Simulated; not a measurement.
**Molecular dynamics of MgH20Cl2O10 (part 1 of 2)**

- system: MgH20Cl2O10 (disordered cell, 33 atoms in the cell)
- method: DFT PBE-D3(BJ), scalar-relativistic, plane waves, PAW, no spin polarisation

It belongs to a series of runs on one base structure; here: dynamics from the start.

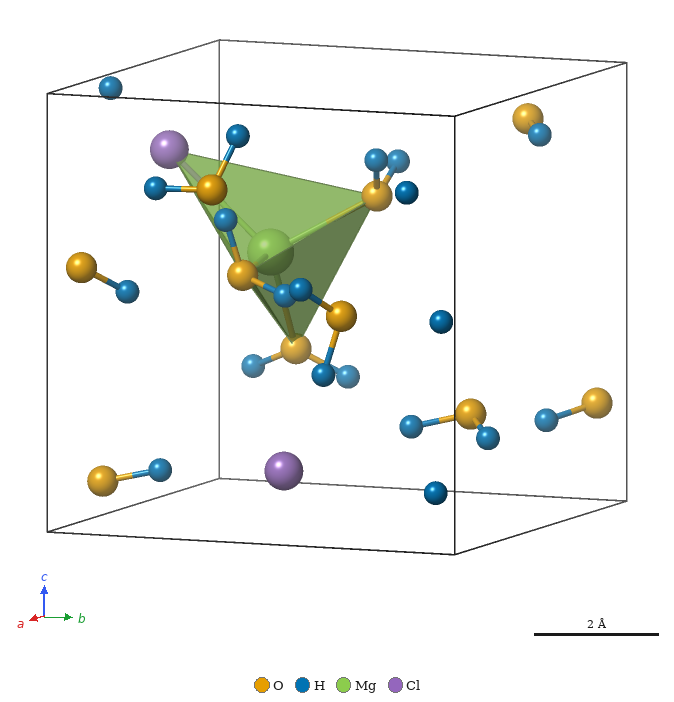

Figure 1. The starting structure (polyhedral view of the cell of the calculation, seen slightly off an axis; polyhedra are completed across the faces of the cell).

Results in brief:

```csv
quantity,value
outcome,finished
mean temperature over the second half,313 K
trajectory,"270 steps, 135 fs"
ensemble,nvt_langevin
temperature in the input,300.0 K
time step,0.5 fs
electrons treated,104
potential energy (free energy of the electrons) (last step),−10085.5106 eV
Fermi energy (last step),0.580 eV
largest force (length of the vector) (last step),2.594 eV/Å
hardware,"1 thread of Arm Neoverse V2, 24 GiB of memory available, shared host"
wall time,7.7 min
peak memory,0.45 GiB
```

Notes:

The k-point mesh may be coarse for a cell of this size, so the results may not be converged. So short a trajectory is not equilibrated. The logged temperature at the start can lie below the typed one, since it is counted over all degrees of freedom.

Input:
```yaml
crystal:
  lattice:
    - [7.15309, 0.0, 0.0]
    - [0.0, 7.15309, 0.0]
    - [0.0, 0.0, 7.15309]
  atoms:
    - { symbol: O, position: [0.19921833, 0.27221818, 0.33432206] }
    - { symbol: H, position: [0.14081053, 0.37512803, 0.26843658] }
    - { symbol: H, position: [0.14242817, 0.14314534, 0.2811562] }
    - { symbol: O, position: [0.0854574, 0.96279096, 0.23194028] }
    - { symbol: H, position: [-0.0128922, 0.94827698, 0.13623471] }
    - { symbol: H, position: [0.19652841, 0.88577143, 0.20245694] }
    - { symbol: O, position: [0.72445303, 0.02007615, 0.08342958] }
    - { symbol: H, position: [0.71007697, 0.15475087, 0.11375019] }
    - { symbol: H, position: [0.64736188, 0.00660215, -0.03027902] }
    - { symbol: O, position: [0.79528405, 0.63568346, 0.49998898] }
    - { symbol: H, position: [0.81665509, 0.60052188, 0.36690141] }
    - { symbol: H, position: [0.89839059, 0.57938895, 0.57020071] }
    - { symbol: O, position: [0.61391757, 0.31660005, 0.55477021] }
    - { symbol: H, position: [0.66695497, 0.4433642, 0.52109049] }
    - { symbol: H, position: [0.65208987, 0.29129058, 0.6842182] }
    - { symbol: O, position: [0.42664503, 0.79737591, 0.24007214] }
    - { symbol: H, position: [0.52832566, 0.88264372, 0.20181767] }
    - { symbol: H, position: [0.48182107, 0.67483123, 0.21177723] }
    - { symbol: O, position: [0.28753594, 0.50838902, 0.70554108] }
    - { symbol: H, position: [0.38002322, 0.54575906, 0.80044499] }
    - { symbol: H, position: [0.16323657, 0.50735119, 0.76940576] }
    - { symbol: O, position: [0.03602649, 0.7727509, 0.86464332] }
    - { symbol: H, position: [0.14986143, 0.84982041, 0.84593994] }
    - { symbol: H, position: [-0.05714358, 0.8584718, 0.81133013] }
    - { symbol: O, position: [0.91444531, 0.04815529, 0.59516821] }
    - { symbol: H, position: [0.81704787, 0.11970481, 0.53193535] }
    - { symbol: H, position: [0.92255613, -0.06529448, 0.51818802] }
    - { symbol: O, position: [0.95150503, 0.38374675, 0.79444621] }
    - { symbol: H, position: [0.9547924, 0.24747965, 0.79119021] }
    - { symbol: H, position: [0.88267868, 0.41856238, 0.91040431] }
    - { symbol: Mg, position: [0.33434408, 0.26712505, 0.57097701] }
    - { symbol: Cl, position: [0.38025341, 0.03793856, 0.79839433] }
    - { symbol: Cl, position: [0.69656019, 0.45278294, 0.12552189] }
basis:
  ecutwfc: 420.0
kpoints:
  mp_grid: { grid: [1, 1, 1] }
hamiltonian:
  xc: pbe
  dispersion: d3bj
scf:
  occupations: { method: fermi_dirac, width: 0.02 }
  lower_state_search: "off"
md:
  timestep: 0.5
  n_steps: 270
  ensemble: nvt_langevin
  temperature: 300.0
  initial_velocities: maxwell_boltzmann
  seed: 388727
  friction: 0.02
```

Command:
```bash
dft run input.yaml --threads 1 --pin off --max-ram 3072MiB --backend cpu --events-out ev --progress --plain --runs-dir out
```

What the program printed:
```
Warning: md: disabling space-group detection — thermal motion breaks the input geometry's symmetry, so no spatial operation reduces the k-mesh or symmetrises the density; time reversal is kept, so that k and −k are solved as one point where they differ and the mesh holds both, and exact exchange and, on two spinor components, a DFT+U term hold to it where the run has them: on two components no moment then forms, and a state that bears one, which a typed moment (crystal.atoms[].spin; refused beside efield: under a hybrid functional) reaches, can lie lower, under hf by electronvolts; crystal.symmetry.detect: false (a key that needs symmetry detection or time reversal refuses this as the deck is read) with time_reversal: false beside it drops time reversal too
Engine: dft, aarch64-unknown-linux-gnu
Pseudopotentials: kind: paw
Pseudopotential: O, paw, valence charge 6, recommended cutoff 420 eV (normal), O.paw
Pseudopotential: H, paw, valence charge 1, recommended cutoff 420 eV (normal), H.paw
Pseudopotential: Mg, paw, valence charge 10, recommended cutoff 420 eV (normal), Mg.paw
Pseudopotential: Cl, paw, valence charge 7, recommended cutoff 420 eV (normal), Cl.paw
Functional definition: PBE
  parameter kappa = 0.804
  parameter beta = 0.06672455060314922
  exchange = pbe_x(kappa = kappa, mu = beta*pi^2/3)
  correlation = pbe_c(beta = beta)
Crystal: 33 atoms, lattice volume = 366.000 Å³
Basis set: ecut = 420 eV, 7123 PW (Γ), exchange–correlation on 96×96×96 points (8 copies of the dense FFT grid, shifted against one another)
Bands: 85, of which v1, the nominal top of the filled ones, is band 52 counted from 1 (51 counted from 0)
Symmetry: 1 space group operations
k-points: 1
Non-local potential: O, projectors of the file, l = 0: 2, l = 1: 2, l = 2: 1
Non-local potential: H, projectors of the file, l = 0: 2, l = 1: 1
Non-local potential: Mg, projectors of the file, l = 0: 3, l = 1: 2, l = 2: 1
Non-local potential: Cl, projectors of the file, l = 0: 2, l = 1: 2, l = 2: 2
PAW form: soft (Blöchl's): semilocal exchange-correlation on the pseudo side does not see the compensation charge
PAW one-centre angular grid: O, 110 points (default); XC on 64 Gauss nodes
PAW one-centre angular grid: H, 110 points (default); XC on 64 Gauss nodes
PAW one-centre angular grid: Mg, 110 points (default); XC on 64 Gauss nodes
PAW one-centre angular grid: Cl, 110 points (default); XC on 64 Gauss nodes
Initial density: superposition of atomic densities (neutral atoms: chi_scale 0, normalization atom), corrected by the library's trained network
Initial wavefunctions: pseudopotential atomic-orbital guess
Functional: x = pbe(κ = 0.804, μ = 0.2195149727645171), c = pbe(β = 0.06672455060314922)
SCF iter   1: F=—  HF=-10085.591092 eV  |F-HF|=—  |Δ(HF+E_count)|=         —  Δρ=2.90e-3  dr2=3.77e-2  ethr=1.77e-3  ⟨swp⟩=6.0  Hψ=388  notcnv=0  defer=11
preconditioner: auto → Resta (q_TF=auto, 2.212 Å⁻¹)  ε∞=2.3  [insulator: Δε(μ)=4.341 eV  Ē_g=16.885 eV  σ=0.020 eV  W_gap=1.00  n_scr=80 (ndim 8)  ℏωp=19.0 eV  f_vac=0.228  D(μ)=0.00/eV (n_scr^D=0)  ε∞_Penn≈2.3]
SCF iter   2: F=—  HF=-10085.575571 eV  |F-HF|=—  |Δ(HF+E_count)|=   1.55e-2  Δρ=1.31e-3  dr2=6.31e-3  ethr=3.63e-5  ⟨swp⟩=2.0  Hψ=135  notcnv=0  defer=26
SCF iter   3: F=—  HF=-10085.571743 eV  |F-HF|=—  |Δ(HF+E_count)|=   3.83e-3  Δρ=5.07e-4  dr2=1.61e-3  ethr=6.07e-6  ⟨swp⟩=2.0  Hψ=102  notcnv=0  defer=26
SCF iter   4: F=—  HF=-10085.571256 eV  |F-HF|=—  |Δ(HF+E_count)|=   4.87e-4  Δρ=1.86e-4  dr2=1.26e-4  ethr=1.55e-6  ⟨swp⟩=2.0  Hψ=102  notcnv=0  defer=26
SCF iter   5: F=—  HF=-10085.571286 eV  |F-HF|=—  |Δ(HF+E_count)|=   3.04e-5  Δρ=7.05e-5  dr2=1.41e-5  ethr=1.21e-7  ⟨swp⟩=2.0  Hψ=106  notcnv=0  defer=26
SCF iter   6: F=—  HF=-10085.571305 eV  |F-HF|=—  |Δ(HF+E_count)|=   1.90e-5  Δρ=3.02e-5  dr2=2.48e-6  ethr=1.36e-8  ⟨swp⟩=2.0  Hψ=107  notcnv=0  defer=26
SCF iter   7: F=—  HF=-10085.571305 eV  |F-HF|=—  |Δ(HF+E_count)|=   1.27e-7  Δρ=7.51e-6  dr2=1.75e-7  ethr=2.38e-9  ⟨swp⟩=2.0  Hψ=107  notcnv=0  defer=26
SCF iter   8: F=-10085.571305 eV  HF=-10085.571305 eV  |F-HF|=4.50e-9  |Δ(HF+E_count)|=   1.13e-7  Δρ=2.40e-6  dr2=1.80e-8  ethr=3.17e-11  ⟨swp⟩=5.0  Hψ=268  notcnv=0
SCF 1 converged in 8 iterations: F = -10085.571305 eV  dr2 = 1.80e-8
  greatest PAW one-centre occupation: 1.000 electrons in one spin orbital (limit 2), on the Mg atom at site 30 (counted from 0), in its partial waves of l = 0
md step     0: t =     0.00 fs  T =   290.9 K  F+E_penalty+E_count = -10085.57130544 eV  E_kin = 1.240896 eV  (8 SCF iters)
Initial density: handed on by an earlier stage of this run
Initial wavefunctions: those handed on with the density
iter 1 solved again at ethr=1.54e-5 eV; its pass at ethr=3.10e-3 eV (dr2=1.60e-2 eV) is discarded
SCF iter   1: F=—  HF=-10085.523224 eV  |F-HF|=—  |Δ(HF+E_count)|=         —  Δρ=2.98e-3  dr2=1.70e-2  ethr=1.54e-5  ⟨swp⟩=5.0  Hψ=387  notcnv=0
preconditioner: auto → Resta (q_TF=auto, 2.212 Å⁻¹)  ε∞=2.3  [insulator: Δε(μ)=4.312 eV  Ē_g=16.835 eV  σ=0.020 eV  W_gap=1.00  n_scr=80 (ndim 8)  ℏωp=19.0 eV  f_vac=0.232  D(μ)=0.00/eV (n_scr^D=0)  ε∞_Penn≈2.3]
SCF iter   2: F=—  HF=-10085.520205 eV  |F-HF|=—  |Δ(HF+E_count)|=   3.02e-3  Δρ=1.24e-3  dr2=2.13e-3  ethr=1.54e-5  ⟨swp⟩=3.0  Hψ=163  notcnv=0
SCF iter   3: F=—  HF=-10085.520087 eV  |F-HF|=—  |Δ(HF+E_count)|=   1.18e-4  Δρ=5.77e-4  dr2=4.61e-4  ethr=2.05e-6  ⟨swp⟩=2.0  Hψ=112  notcnv=0
SCF iter   4: F=—  HF=-10085.520154 eV  |F-HF|=—  |Δ(HF+E_count)|=   6.67e-5  Δρ=7.13e-5  dr2=1.89e-5  ethr=4.43e-7  ⟨swp⟩=3.0  Hψ=136  notcnv=0
SCF iter   5: F=—  HF=-10085.520142 eV  |F-HF|=—  |Δ(HF+E_count)|=   1.12e-5  Δρ=4.65e-5  dr2=6.57e-6  ethr=1.82e-8  ⟨swp⟩=2.0  Hψ=133  notcnv=0
SCF iter   6: F=—  HF=-10085.520142 eV  |F-HF|=—  |Δ(HF+E_count)|=   7.31e-7  Δρ=1.04e-5  dr2=3.59e-7  ethr=6.31e-9  ⟨swp⟩=2.0  Hψ=124  notcnv=0
SCF iter   7: F=—  HF=-10085.520142 eV  |F-HF|=—  |Δ(HF+E_count)|=   1.85e-7  Δρ=4.28e-6  dr2=4.89e-8  ethr=3.46e-10  ⟨swp⟩=2.0  Hψ=120  notcnv=0
SCF iter   8: F=-10085.520142 eV  HF=-10085.520142 eV  |F-HF|=2.22e-10  |Δ(HF+E_count)|=   2.83e-9  Δρ=1.35e-6  dr2=5.09e-9  ethr=3.17e-11  ⟨swp⟩=4.0  Hψ=241  notcnv=0
SCF 2 converged in 8 iterations: F = -10085.520142 eV  dr2 = 5.09e-9
md step     1: t =     0.50 fs  T =   289.2 K  F+E_penalty+E_count = -10085.52014179 eV  E_kin = 1.233518 eV  (8 SCF iters)
[... from here on the SCF iterations and repeated set-up lines of each step are left out, up to the last step ...]
md step     2: t =     1.00 fs  T =   263.0 K  F+E_penalty+E_count = -10085.41366181 eV  E_kin = 1.121670 eV  (8 SCF iters)
md step     3: t =     1.50 fs  T =   234.8 K  F+E_penalty+E_count = -10085.29702231 eV  E_kin = 1.001631 eV  (8 SCF iters)
md step     4: t =     2.00 fs  T =   208.1 K  F+E_penalty+E_count = -10085.20463847 eV  E_kin = 0.887691 eV  (7 SCF iters)
md step     5: t =     2.50 fs  T =   200.4 K  F+E_penalty+E_count = -10085.15964630 eV  E_kin = 0.854992 eV  (6 SCF iters)
md step     6: t =     3.00 fs  T =   198.8 K  F+E_penalty+E_count = -10085.17337136 eV  E_kin = 0.848164 eV  (6 SCF iters)
md step     7: t =     3.50 fs  T =   212.4 K  F+E_penalty+E_count = -10085.23537695 eV  E_kin = 0.906111 eV  (6 SCF iters)
md step     8: t =     4.00 fs  T =   215.5 K  F+E_penalty+E_count = -10085.31125477 eV  E_kin = 0.919378 eV  (6 SCF iters)
md step     9: t =     4.50 fs  T =   230.5 K  F+E_penalty+E_count = -10085.36372530 eV  E_kin = 0.983247 eV  (6 SCF iters)
md step    10: t =     5.00 fs  T =   233.3 K  F+E_penalty+E_count = -10085.36742756 eV  E_kin = 0.995037 eV  (8 SCF iters)
md step    11: t =     5.50 fs  T =   212.6 K  F+E_penalty+E_count = -10085.31706891 eV  E_kin = 0.906807 eV  (6 SCF iters)
md step    12: t =     6.00 fs  T =   191.9 K  F+E_penalty+E_count = -10085.22904332 eV  E_kin = 0.818403 eV  (6 SCF iters)
md step    13: t =     6.50 fs  T =   176.0 K  F+E_penalty+E_count = -10085.12571972 eV  E_kin = 0.750569 eV  (6 SCF iters)
md step    14: t =     7.00 fs  T =   165.3 K  F+E_penalty+E_count = -10085.04993389 eV  E_kin = 0.705043 eV  (6 SCF iters)
md step    15: t =     7.50 fs  T =   166.6 K  F+E_penalty+E_count = -10085.03197086 eV  E_kin = 0.710691 eV  (6 SCF iters)
md step    16: t =     8.00 fs  T =   181.1 K  F+E_penalty+E_count = -10085.05884458 eV  E_kin = 0.772579 eV  (6 SCF iters)
md step    17: t =     8.50 fs  T =   192.6 K  F+E_penalty+E_count = -10085.10318837 eV  E_kin = 0.821749 eV  (5 SCF iters)
md step    18: t =     9.00 fs  T =   212.1 K  F+E_penalty+E_count = -10085.13951047 eV  E_kin = 0.904876 eV  (6 SCF iters)
md step    19: t =     9.50 fs  T =   226.7 K  F+E_penalty+E_count = -10085.14342757 eV  E_kin = 0.967109 eV  (6 SCF iters)
md step    20: t =    10.00 fs  T =   212.3 K  F+E_penalty+E_count = -10085.10397406 eV  E_kin = 0.905502 eV  (7 SCF iters)
md step    21: t =    10.50 fs  T =   198.4 K  F+E_penalty+E_count = -10085.03061643 eV  E_kin = 0.846463 eV  (6 SCF iters)
md step    22: t =    11.00 fs  T =   172.1 K  F+E_penalty+E_count = -10084.94989254 eV  E_kin = 0.734273 eV  (6 SCF iters)
md step    23: t =    11.50 fs  T =   168.9 K  F+E_penalty+E_count = -10084.88812666 eV  E_kin = 0.720340 eV  (6 SCF iters)
md step    24: t =    12.00 fs  T =   161.8 K  F+E_penalty+E_count = -10084.86061069 eV  E_kin = 0.690049 eV  (6 SCF iters)
md step    25: t =    12.50 fs  T =   162.7 K  F+E_penalty+E_count = -10084.88086546 eV  E_kin = 0.694175 eV  (6 SCF iters)
md step    26: t =    13.00 fs  T =   186.5 K  F+E_penalty+E_count = -10084.94017865 eV  E_kin = 0.795646 eV  (5 SCF iters)
md step    27: t =    13.50 fs  T =   201.0 K  F+E_penalty+E_count = -10085.00715497 eV  E_kin = 0.857500 eV  (6 SCF iters)
md step    28: t =    14.00 fs  T =   205.3 K  F+E_penalty+E_count = -10085.05056047 eV  E_kin = 0.875532 eV  (6 SCF iters)
md step    29: t =    14.50 fs  T =   217.3 K  F+E_penalty+E_count = -10085.05910374 eV  E_kin = 0.926836 eV  (5 SCF iters)
md step    30: t =    15.00 fs  T =   210.8 K  F+E_penalty+E_count = -10085.03334894 eV  E_kin = 0.899099 eV  (7 SCF iters)
md step    31: t =    15.50 fs  T =   211.1 K  F+E_penalty+E_count = -10084.98457828 eV  E_kin = 0.900559 eV  (6 SCF iters)
md step    32: t =    16.00 fs  T =   198.0 K  F+E_penalty+E_count = -10084.92834672 eV  E_kin = 0.844558 eV  (6 SCF iters)
md step    33: t =    16.50 fs  T =   193.0 K  F+E_penalty+E_count = -10084.88692806 eV  E_kin = 0.823250 eV  (6 SCF iters)
md step    34: t =    17.00 fs  T =   192.9 K  F+E_penalty+E_count = -10084.88878833 eV  E_kin = 0.822818 eV  (6 SCF iters)
md step    35: t =    17.50 fs  T =   208.9 K  F+E_penalty+E_count = -10084.94093134 eV  E_kin = 0.891126 eV  (6 SCF iters)
md step    36: t =    18.00 fs  T =   241.6 K  F+E_penalty+E_count = -10085.02966224 eV  E_kin = 1.030678 eV  (6 SCF iters)
md step    37: t =    18.50 fs  T =   258.5 K  F+E_penalty+E_count = -10085.12104353 eV  E_kin = 1.102646 eV  (6 SCF iters)
md step    38: t =    19.00 fs  T =   288.9 K  F+E_penalty+E_count = -10085.18262995 eV  E_kin = 1.232311 eV  (6 SCF iters)
md step    39: t =    19.50 fs  T =   283.5 K  F+E_penalty+E_count = -10085.19323408 eV  E_kin = 1.209168 eV  (5 SCF iters)
md step    40: t =    20.00 fs  T =   283.7 K  F+E_penalty+E_count = -10085.15172023 eV  E_kin = 1.210020 eV  (7 SCF iters)
md step    41: t =    20.50 fs  T =   260.5 K  F+E_penalty+E_count = -10085.07798883 eV  E_kin = 1.111095 eV  (6 SCF iters)
md step    42: t =    21.00 fs  T =   234.1 K  F+E_penalty+E_count = -10085.00431155 eV  E_kin = 0.998471 eV  (6 SCF iters)
md step    43: t =    21.50 fs  T =   219.5 K  F+E_penalty+E_count = -10084.95940695 eV  E_kin = 0.936480 eV  (6 SCF iters)
md step    44: t =    22.00 fs  T =   238.4 K  F+E_penalty+E_count = -10084.95381527 eV  E_kin = 1.016926 eV  (6 SCF iters)
md step    45: t =    22.50 fs  T =   235.2 K  F+E_penalty+E_count = -10084.98739339 eV  E_kin = 1.003288 eV  (6 SCF iters)
md step    46: t =    23.00 fs  T =   250.0 K  F+E_penalty+E_count = -10085.04273683 eV  E_kin = 1.066556 eV  (6 SCF iters)
md step    47: t =    23.50 fs  T =   254.0 K  F+E_penalty+E_count = -10085.09034958 eV  E_kin = 1.083299 eV  (6 SCF iters)
md step    48: t =    24.00 fs  T =   269.5 K  F+E_penalty+E_count = -10085.11310268 eV  E_kin = 1.149680 eV  (6 SCF iters)
md step    49: t =    24.50 fs  T =   260.6 K  F+E_penalty+E_count = -10085.09408660 eV  E_kin = 1.111775 eV  (6 SCF iters)
md step    50: t =    25.00 fs  T =   251.0 K  F+E_penalty+E_count = -10085.03790851 eV  E_kin = 1.070659 eV  (7 SCF iters)
md step    51: t =    25.50 fs  T =   217.9 K  F+E_penalty+E_count = -10084.97301492 eV  E_kin = 0.929551 eV  (6 SCF iters)
md step    52: t =    26.00 fs  T =   190.9 K  F+E_penalty+E_count = -10084.92761147 eV  E_kin = 0.814196 eV  (6 SCF iters)
```
